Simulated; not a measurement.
Geometry relaxation, with input and output: Ag₁₂N (part 1 of 3)

Ag₁₂N (slab, 13 atoms in the cell), computed with DFT PBEsol, scalar-relativistic, plane waves, PAW, no spin polarisation.

The input holds or restrains some coordinates. It belongs to a series of runs on one base structure; here: end point A relaxed.

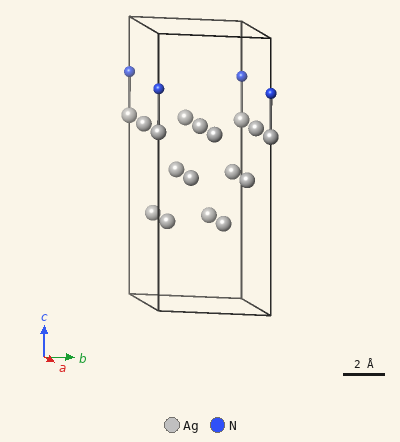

Fig. 1: The input geometry (ball-and-stick view of the cell of the calculation, with the vacuum cut short, seen slightly off an axis). An atom can appear more than once, as a periodic image.

Input file:
```yaml
crystal:
  lattice:
    - [5.784133, 0.0, 0.0]
    - [2.892067, 5.009207, 0.0]
    - [0.0, 0.0, 15.722725]
  atoms:
    - { symbol: Ag, position: [0.1666667, 0.1666667, 0.0636022] }
    - { symbol: Ag, position: [0.6666667, 0.1666667, 0.0636022] }
    - { symbol: Ag, position: [0.1666667, 0.6666667, 0.0636022] }
    - { symbol: Ag, position: [0.6666667, 0.6666667, 0.0636022] }
    - { symbol: Ag, position: [-0.1666667, 0.3333333, 0.2137901] }
    - { symbol: Ag, position: [0.3333333, 0.3333333, 0.2137901] }
    - { symbol: Ag, position: [-0.1666667, 0.8333333, 0.2137901] }
    - { symbol: Ag, position: [0.3333333, 0.8333333, 0.2137901] }
    - { symbol: Ag, position: [0.0, 0.0, 0.3639779] }
    - { symbol: Ag, position: [0.5, 0.0, 0.3639779] }
    - { symbol: Ag, position: [0.0, 0.5, 0.3639779] }
    - { symbol: Ag, position: [0.5, 0.5, 0.3639779] }
    - { symbol: "N", position: [0.0286146, -0.0047579, 0.5045388] }
basis:
  ecutwfc: 420.0
kpoints:
  mp_grid: { grid: [3, 3, 1] }
hamiltonian:
  xc: pbesol
scf:
  occupations: { method: gaussian, width: 0.1 }
  lower_state_search: "off"
relax:
  f_tol: 0.03
  max_steps: 60
  adjacent_minimum: "off"
  constraints: [{ sites: [0, 1, 2, 3] }]
output:
  write_density: true
  write_potential: true
  elf: true
  volumetric_format: npy
```

Machine: 4 threads of Intel Xeon (Sapphire Rapids), 16 GiB of memory available, shared host.

Launch command:
```bash
dft run input.yaml --threads 4 --pin off --max-ram 10240MiB --backend cpu --events-out ev --progress --plain --runs-dir out
```

The program's output:
```
Engine: dft, x86_64-unknown-linux-gnu
Pseudopotentials: kind: paw
Pseudopotential: Ag, paw, valence charge 19, recommended cutoff 420 eV (normal), Ag.paw
Pseudopotential: N, paw, valence charge 5, recommended cutoff 420 eV (normal), N.paw
Functional definition: PBEsol
  exchange = pbesol_x
  correlation = pbesol_c
Crystal: 13 atoms, lattice volume = 455.549 Å³
Basis set: ecut = 420 eV, 8945 PW (Γ), exchange–correlation on 80×80×216 points (8 copies of the dense FFT grid, shifted against one another)
Bands: 140, of which v1, the nominal top of the filled ones, is band 117 counted from 1 (116 counted from 0)
Symmetry: 1 space group operations
Space group: P1 (ITA 1), of the structure as read, at distance tolerance 7.7e-5 Å
k-points: 5 of 9 (time reversal used)
Non-local potential: Ag, projectors of the file, l = 0: 3, l = 1: 2, l = 2: 2, l = 3: 1
Non-local potential: N, projectors of the file, l = 0: 2, l = 1: 2, l = 2: 1
PAW form: soft (Blöchl's): semilocal exchange-correlation on the pseudo side does not see the compensation charge
PAW frozen core: Ag, regenerated for the run's functional, and the local potential with it (the file was generated under x = pbe(κ = 0.804, μ = 0.2195149727645171), c = pbe(β = 0.06672455060314922))
PAW frozen core: N, regenerated for the run's functional, and the local potential with it (the file was generated under x = pbe(κ = 0.804, μ = 0.2195149727645171), c = pbe(β = 0.06672455060314922))
PAW one-centre angular grid: Ag, 590 points (default); XC on 64 Gauss nodes
PAW one-centre angular grid: N, 110 points (default); XC on 64 Gauss nodes
Initial density: superposition of atomic densities (neutral atoms: chi_scale 0, normalization atom), corrected by the library's trained network
Initial wavefunctions: pseudopotential atomic-orbital guess
Functional: x = pbesol(κ = 0.804, μ = 0.12345679012345678), c = pbesol(β = 0.046)
SCF iter   1: F=—  HF=-90636.370620 eV  |F-HF|=—  |Δ(HF+E_count)|=         —  Δρ=1.96e-2  dr2=1.09e1  ethr=1.77e-3  ⟨swp⟩=6.0  Hψ=2642  notcnv=0  defer=46
preconditioner: auto → LDOS  [metal: Δε(μ)=0.083 eV  Ē_g=8.957 eV  σ=0.100 eV  W_gap=0.44  n_scr=108 (ndim 8)  ℏωp=20.4 eV  f_vac=0.468  D(μ)=7.81/eV (n_scr^D=50)  β→1.0]
SCF iter   2: F=—  HF=-90636.196907 eV  |F-HF|=—  |Δ(HF+E_count)|=   1.74e-1  Δρ=1.92e-2  dr2=4.79e0  ethr=1.77e-3  ⟨swp⟩=3.0  Hψ=1184  notcnv=0  defer=74
SCF iter   3: F=—  HF=-90636.006078 eV  |F-HF|=—  |Δ(HF+E_count)|=   1.91e-1  Δρ=4.44e-3  dr2=2.87e-1  ethr=1.77e-3  ⟨swp⟩=2.0  Hψ=732  notcnv=0  defer=65
SCF iter   4: F=—  HF=-90635.996718 eV  |F-HF|=—  |Δ(HF+E_count)|=   9.36e-3  Δρ=1.69e-3  dr2=3.37e-2  ethr=1.23e-4  ⟨swp⟩=1.2  Hψ=736  notcnv=0  defer=74
SCF iter   5: F=—  HF=-90635.992869 eV  |F-HF|=—  |Δ(HF+E_count)|=   3.85e-3  Δρ=9.15e-4  dr2=7.51e-3  ethr=1.45e-5  ⟨swp⟩=2.0  Hψ=952  notcnv=0  defer=74
SCF iter   6: F=—  HF=-90635.992817 eV  |F-HF|=—  |Δ(HF+E_count)|=   5.14e-5  Δρ=4.86e-4  dr2=1.38e-3  ethr=3.22e-6  ⟨swp⟩=2.0  Hψ=968  notcnv=0  defer=74
SCF iter   7: F=—  HF=-90635.992720 eV  |F-HF|=—  |Δ(HF+E_count)|=   9.75e-5  Δρ=2.03e-4  dr2=2.49e-4  ethr=5.93e-7  ⟨swp⟩=2.0  Hψ=947  notcnv=0  defer=74
SCF iter   8: F=—  HF=-90635.992720 eV  |F-HF|=—  |Δ(HF+E_count)|=   5.11e-8  Δρ=1.22e-4  dr2=6.85e-5  ethr=1.07e-7  ⟨swp⟩=2.0  Hψ=972  notcnv=0  defer=74
SCF iter   9: F=-90635.992706 eV  HF=-90635.992718 eV  |F-HF|=1.22e-5  |Δ(HF+E_count)|=   1.93e-6  Δρ=4.31e-5  dr2=1.35e-5  ethr=9.66e-9  ⟨swp⟩=11.0  Hψ=5310  notcnv=0
SCF 1 converged in 9 iterations: F = -90635.992706 eV  dr2 = 1.35e-5
  greatest PAW one-centre occupation: 1.001 electrons in one spin orbital (limit 2), on the Ag atom at site 8 (counted from 0), in its partial waves of l = 0
relax step   1: F+E_penalty+E_count = -90635.99270552 eV  Δ(F+E_penalty+E_count) = +0.000e0 eV  max|allowed force component| = 2.690e0 eV/Å  Δτ_max = 0.0000 Å  (9 SCF iters, dr2 threshold 2.25e-5 eV, accepted)
Initial density: handed on by an earlier stage of this run
Initial wavefunctions: those handed on with the density
iter 1 solved again at ethr=9.34e-4 eV; its pass at ethr=3.10e-3 eV (dr2=2.18e0 eV) is discarded
SCF iter   1: F=—  HF=-90636.560975 eV  |F-HF|=—  |Δ(HF+E_count)|=         —  Δρ=1.46e-2  dr2=2.32e0  ethr=9.34e-4  ⟨swp⟩=1.0  Hψ=2211  notcnv=0  defer=70
eigensolver tolerance schedule calibrated: the retry pair's looser diagonalisation under-reported the residual by θ = 0.06 (0.12/decade); ethr = c·dr2/N_el runs at the constant in force after the calibration composes with the one it found (an armed cap, an earlier calibration), c = 6.8e-2
preconditioner: auto → LDOS  [metal: Δε(μ)=0.077 eV  Ē_g=9.052 eV  σ=0.100 eV  W_gap=0.41  n_scr=108 (ndim 8)  ℏωp=20.4 eV  f_vac=0.471  D(μ)=10.18/eV (n_scr^D=52)  β→1.0]
SCF iter   2: F=—  HF=-90636.475924 eV  |F-HF|=—  |Δ(HF+E_count)|=   8.51e-2  Δρ=2.97e-3  dr2=4.79e-2  ethr=6.74e-4  ⟨swp⟩=2.0  Hψ=683  notcnv=0  defer=70
SCF iter   3: F=—  HF=-90636.485641 eV  |F-HF|=—  |Δ(HF+E_count)|=   9.72e-3  Δρ=2.44e-3  dr2=4.23e-2  ethr=1.39e-5  ⟨swp⟩=2.0  Hψ=1074  notcnv=0  defer=70
SCF iter   4: F=—  HF=-90636.483006 eV  |F-HF|=—  |Δ(HF+E_count)|=   2.64e-3  Δρ=1.32e-3  dr2=1.08e-2  ethr=1.23e-5  ⟨swp⟩=2.0  Hψ=970  notcnv=0  defer=70
SCF iter   5: F=—  HF=-90636.481865 eV  |F-HF|=—  |Δ(HF+E_count)|=   1.14e-3  Δρ=5.13e-4  dr2=1.56e-3  ethr=3.14e-6  ⟨swp⟩=2.0  Hψ=1015  notcnv=0  defer=70
SCF iter   6: F=—  HF=-90636.481731 eV  |F-HF|=—  |Δ(HF+E_count)|=   1.34e-4  Δρ=1.46e-4  dr2=1.89e-4  ethr=4.52e-7  ⟨swp⟩=2.0  Hψ=970  notcnv=0  defer=70
SCF iter   7: F=-90636.481757 eV  HF=-90636.481783 eV  |F-HF|=2.61e-5  |Δ(HF+E_count)|=   5.13e-5  Δρ=6.71e-5  dr2=4.52e-5  ethr=2.90e-8  ⟨swp⟩=10.0  Hψ=5932  notcnv=0
SCF 2 converged in 7 iterations: F = -90636.481757 eV  dr2 = 4.52e-5
relax step   2: F+E_penalty+E_count = -90636.48175652 eV  Δ(F+E_penalty+E_count) = -4.891e-1 eV  max|allowed force component| = 1.735e0 eV/Å  Δτ_max = 0.1946 Å  (7 SCF iters, dr2 threshold 1.00e-4 eV, accepted)
iter 1 solved again at ethr=3.83e-4 eV; its pass at ethr=3.10e-3 eV (dr2=8.92e-1 eV) is discarded
SCF iter   1: F=—  HF=-90636.672587 eV  |F-HF|=—  |Δ(HF+E_count)|=         —  Δρ=1.19e-2  dr2=9.71e-1  ethr=3.83e-4  ⟨swp⟩=1.0  Hψ=2217  notcnv=0  defer=69
preconditioner: auto → LDOS  [metal: Δε(μ)=0.096 eV  Ē_g=9.106 eV  σ=0.100 eV  W_gap=0.43  n_scr=108 (ndim 8)  ℏωp=20.4 eV  f_vac=0.474  D(μ)=11.27/eV (n_scr^D=64)  β→1.0]
SCF iter   2: F=—  HF=-90636.602799 eV  |F-HF|=—  |Δ(HF+E_count)|=   6.98e-2  Δρ=4.62e-3  dr2=1.72e-1  ethr=3.83e-4  ⟨swp⟩=2.0  Hψ=1012  notcnv=0  defer=69
SCF iter   3: F=—  HF=-90636.605666 eV  |F-HF|=—  |Δ(HF+E_count)|=   2.87e-3  Δρ=3.63e-3  dr2=1.05e-1  ethr=7.37e-5  ⟨swp⟩=2.0  Hψ=1002  notcnv=0  defer=69
SCF iter   4: F=—  HF=-90636.597842 eV  |F-HF|=—  |Δ(HF+E_count)|=   7.82e-3  Δρ=1.59e-3  dr2=1.84e-2  ethr=4.52e-5  ⟨swp⟩=2.0  Hψ=970  notcnv=0  defer=69
SCF iter   5: F=—  HF=-90636.596219 eV  |F-HF|=—  |Δ(HF+E_count)|=   1.62e-3  Δρ=4.66e-4  dr2=2.10e-3  ethr=7.90e-6  ⟨swp⟩=2.0  Hψ=1044  notcnv=0  defer=71
SCF iter   6: F=—  HF=-90636.596001 eV  |F-HF|=—  |Δ(HF+E_count)|=   2.17e-4  Δρ=2.60e-4  dr2=6.24e-4  ethr=9.01e-7  ⟨swp⟩=2.0  Hψ=970  notcnv=0  defer=71
SCF iter   7: F=—  HF=-90636.595974 eV  |F-HF|=—  |Δ(HF+E_count)|=   2.72e-5  Δρ=1.04e-4  dr2=1.09e-4  ethr=2.68e-7  ⟨swp⟩=2.0  Hψ=970  notcnv=0  defer=71
[...]
relax step   3: F+E_penalty+E_count = -90636.59595632 eV  Δ(F+E_penalty+E_count) = -1.142e-1 eV  max|allowed force component| = 1.509e0 eV/Å  Δτ_max = 0.1946 Å  (8 SCF iters, dr2 threshold 1.00e-4 eV, accepted)
preconditioner: auto → LDOS  [metal: Δε(μ)=0.027 eV  Ē_g=9.150 eV  σ=0.100 eV  W_gap=0.15  n_scr=108 (ndim 8)  ℏωp=20.4 eV  f_vac=0.478  D(μ)=12.37/eV (n_scr^D=82)  β→1.0]
relax step   4: F+E_penalty+E_count = -90636.74181433 eV  Δ(F+E_penalty+E_count) = -1.459e-1 eV  max|allowed force component| = 4.691e-1 eV/Å  Δτ_max = 0.1951 Å  (8 SCF iters, dr2 threshold 1.00e-4 eV, accepted)
preconditioner: auto → LDOS  [metal: Δε(μ)=0.043 eV  Ē_g=9.186 eV  σ=0.100 eV  W_gap=0.24  n_scr=108 (ndim 8)  ℏωp=20.4 eV  f_vac=0.480  D(μ)=12.61/eV (n_scr^D=82)  β→1.0]
relax step   5: F+E_penalty+E_count = -90636.91235545 eV  Δ(F+E_penalty+E_count) = -1.705e-1 eV  max|allowed force component| = 7.930e-1 eV/Å  Δτ_max = 0.1951 Å  (8 SCF iters, dr2 threshold 2.12e-5 eV, accepted)
preconditioner: auto → LDOS  [metal: Δε(μ)=0.029 eV  Ē_g=9.197 eV  σ=0.100 eV  W_gap=0.16  n_scr=108 (ndim 8)  ℏωp=20.4 eV  f_vac=0.481  D(μ)=10.36/eV (n_scr^D=52)  β→1.0]
relax step   6: F+E_penalty+E_count = -90637.20044277 eV  Δ(F+E_penalty+E_count) = -2.881e-1 eV  max|allowed force component| = 1.198e0 eV/Å  Δτ_max = 0.1952 Å  (8 SCF iters, dr2 threshold 6.07e-5 eV, accepted)
preconditioner: auto → LDOS  [metal: Δε(μ)=0.015 eV  Ē_g=9.220 eV  σ=0.100 eV  W_gap=0.09  n_scr=108 (ndim 8)  ℏωp=20.4 eV  f_vac=0.483  D(μ)=8.42/eV (n_scr^D=50)  β→1.0]
relax step   7: F+E_penalty+E_count = -90637.58779237 eV  Δ(F+E_penalty+E_count) = -3.873e-1 eV  max|allowed force component| = 1.419e0 eV/Å  Δτ_max = 0.1952 Å  (7 SCF iters, dr2 threshold 1.00e-4 eV, accepted)
preconditioner: auto → LDOS  [insulator: Δε(μ)=0.164 eV  Ē_g=9.274 eV  σ=0.100 eV  W_gap=0.52  n_scr=108 (ndim 8)  ℏωp=20.4 eV  f_vac=0.484  D(μ)=7.83/eV (n_scr^D=50)  ε∞_Penn≈5.8  β→1.0]
relax step   8: F+E_penalty+E_count = -90637.98086833 eV  Δ(F+E_penalty+E_count) = -3.931e-1 eV  max|allowed force component| = 1.010e0 eV/Å  Δτ_max = 0.1948 Å  (6 SCF iters, dr2 threshold 1.00e-4 eV, accepted)
preconditioner: auto → LDOS  [metal: Δε(μ)=0.041 eV  Ē_g=9.278 eV  σ=0.100 eV  W_gap=0.23  n_scr=108 (ndim 8)  ℏωp=20.4 eV  f_vac=0.486  D(μ)=7.38/eV (n_scr^D=38)  β→1.0]
relax step   9: F+E_penalty+E_count = -90638.19763439 eV  Δ(F+E_penalty+E_count) = -2.168e-1 eV  max|allowed force component| = 5.638e-1 eV/Å  Δτ_max = 0.1948 Å  (6 SCF iters, dr2 threshold 1.00e-4 eV, accepted)
preconditioner: auto → LDOS  [metal: Δε(μ)=0.064 eV  Ē_g=9.312 eV  σ=0.100 eV  W_gap=0.35  n_scr=108 (ndim 8)  ℏωp=20.4 eV  f_vac=0.489  D(μ)=7.08/eV (n_scr^D=38)  β→1.0]
relax step  10: F+E_penalty+E_count = -90638.36713377 eV  Δ(F+E_penalty+E_count) = -1.695e-1 eV  max|allowed force component| = 4.691e-1 eV/Å  Δτ_max = 0.1949 Å  (6 SCF iters, dr2 threshold 9.91e-5 eV, accepted)
preconditioner: auto → LDOS  [metal: Δε(μ)=0.043 eV  Ē_g=9.324 eV  σ=0.100 eV  W_gap=0.24  n_scr=108 (ndim 8)  ℏωp=20.4 eV  f_vac=0.491  D(μ)=7.77/eV (n_scr^D=50)  β→1.0]
  greatest PAW one-centre occupation: 1.001 electrons in one spin orbital (limit 2), on the Ag atom at site 9 (counted from 0), in its partial waves of l = 0
relax step  11: F+E_penalty+E_count = -90638.47692588 eV  Δ(F+E_penalty+E_count) = -1.098e-1 eV  max|allowed force component| = 4.142e-1 eV/Å  Δτ_max = 0.2000 Å  (6 SCF iters, dr2 threshold 6.86e-5 eV, accepted)
preconditioner: auto → LDOS  [metal: Δε(μ)=0.130 eV  Ē_g=9.367 eV  σ=0.100 eV  W_gap=0.48  n_scr=108 (ndim 8)  ℏωp=20.4 eV  f_vac=0.491  D(μ)=8.63/eV (n_scr^D=50)  β→1.0]
relax step  12: F+E_penalty+E_count = -90638.56250958 eV  Δ(F+E_penalty+E_count) = -8.558e-2 eV  max|allowed force component| = 2.105e-1 eV/Å  Δτ_max = 0.2000 Å  (6 SCF iters, dr2 threshold 1.00e-4 eV, accepted)
preconditioner: auto → LDOS  [insulator: Δε(μ)=0.140 eV  Ē_g=9.377 eV  σ=0.100 eV  W_gap=0.51  n_scr=108 (ndim 8)  ℏωp=20.4 eV  f_vac=0.492  D(μ)=8.71/eV (n_scr^D=50)  ε∞_Penn≈5.7  β→1.0]
relax step  13: F+E_penalty+E_count = -90638.59107534 eV  Δ(F+E_penalty+E_count) = -2.857e-2 eV  max|allowed force component| = 2.128e-2 eV/Å  Δτ_max = 0.1676 Å  (7 SCF iters, dr2 threshold 1.14e-5 eV, accepted)
preconditioner: auto → LDOS  [insulator: Δε(μ)=0.144 eV  Ē_g=9.379 eV  σ=0.100 eV  W_gap=0.53  n_scr=108 (ndim 8)  ℏωp=20.4 eV  f_vac=0.492  D(μ)=8.68/eV (n_scr^D=50)  ε∞_Penn≈5.7  β→1.0]
relax step  14: F+E_penalty+E_count = -90638.59107877 eV  Δ(F+E_penalty+E_count) = -3.437e-6 eV  max|allowed force component| = 2.113e-2 eV/Å  Δτ_max = 0.0000 Å  (4 SCF iters, accepted)
preconditioner: auto → LDOS  [insulator: Δε(μ)=0.145 eV  Ē_g=9.387 eV  σ=0.100 eV  W_gap=0.53  n_scr=108 (ndim 8)  ℏωp=20.4 eV  f_vac=0.492  D(μ)=8.65/eV (n_scr^D=50)  ε∞_Penn≈5.7  β→1.0]
  greatest PAW one-centre occupation: 1.001 electrons in one spin orbital (limit 2), on the Ag atom at site 11 (counted from 0), in its partial waves of l = 0
relax step  15: F+E_penalty+E_count = -90638.59187626 eV  Δ(F+E_penalty+E_count) = -7.975e-4 eV  max|allowed force component| = 1.034e-2 eV/Å  Δτ_max = 0.0424 Å  (8 SCF iters, accepted)
```

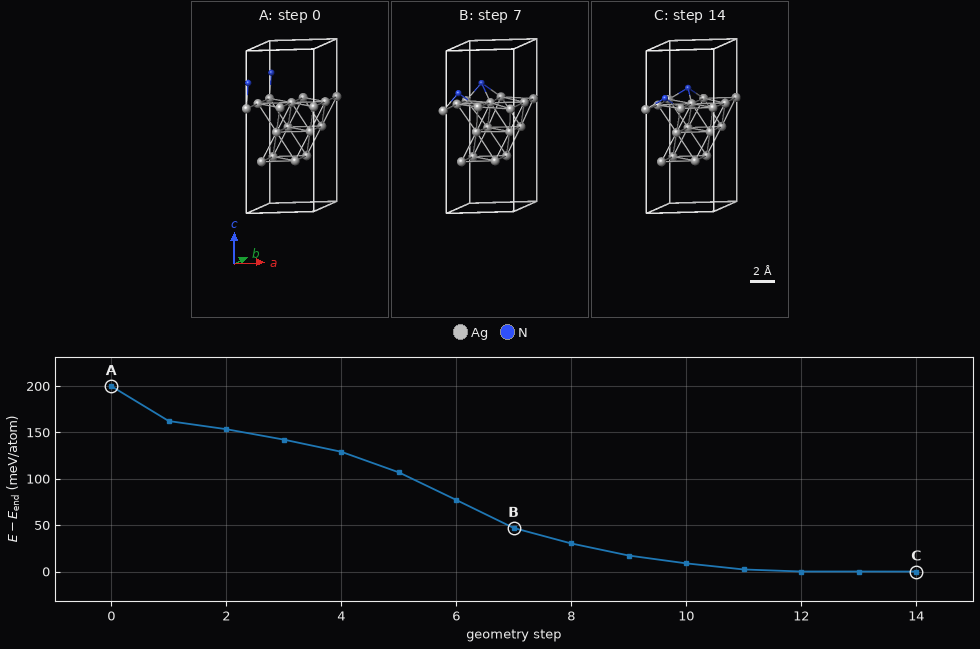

Fig. 2: Frames of the restrained relaxation (ball-and-stick view of the cell of the calculation, with the vacuum cut short, seen slightly off an axis) above the curves, on which the letters mark them (the first geometry is step 0 here and step 1 in the log).

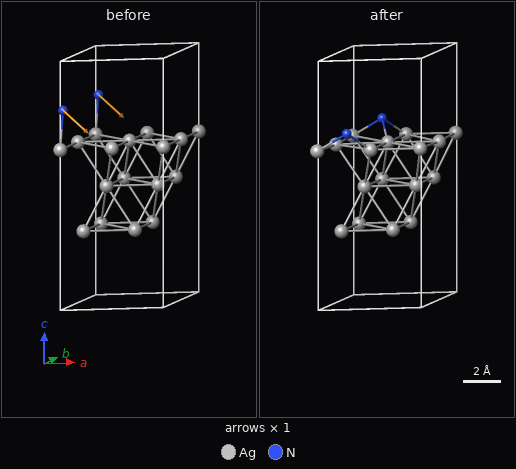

Fig. 3: Before (left) and after (right) the restrained relaxation, at one scale (ball-and-stick view of the cell of the calculation, with the vacuum cut short, seen slightly off an axis). The orange arrows give the displacements, at true length. After 14 geometry steps the energy has fallen by 200 meV per atom. Largest force component left free by the constraints: 2.7 eV/Å at the start, 0.01 eV/Å at the end. The largest move is that of N13, 1.95 Å. By element the largest moves are N 1.95 Å, Ag 0.13 Å. The lattice vectors keep their values. Among the contacts that change: Ag12–N13 3.566 → 2.040 Å, Ag10–N13 3.521 → 2.042 Å, Ag9–N13 2.215 → 2.041 Å, Ag9–Ag12 2.892 → 3.005 Å. New near contacts form: Ag10–N13 (3.52 → 2.04 Å), Ag12–N13 (3.57 → 2.04 Å). (Atoms are counted from 1 in the order of the input.)

Cost: the PBEsol relaxation behind this (13 atoms in its input) took 98 s on 4 threads of Intel Xeon Platinum 8488C (Sapphire Rapids). The machine was shared, and the program was a development build.
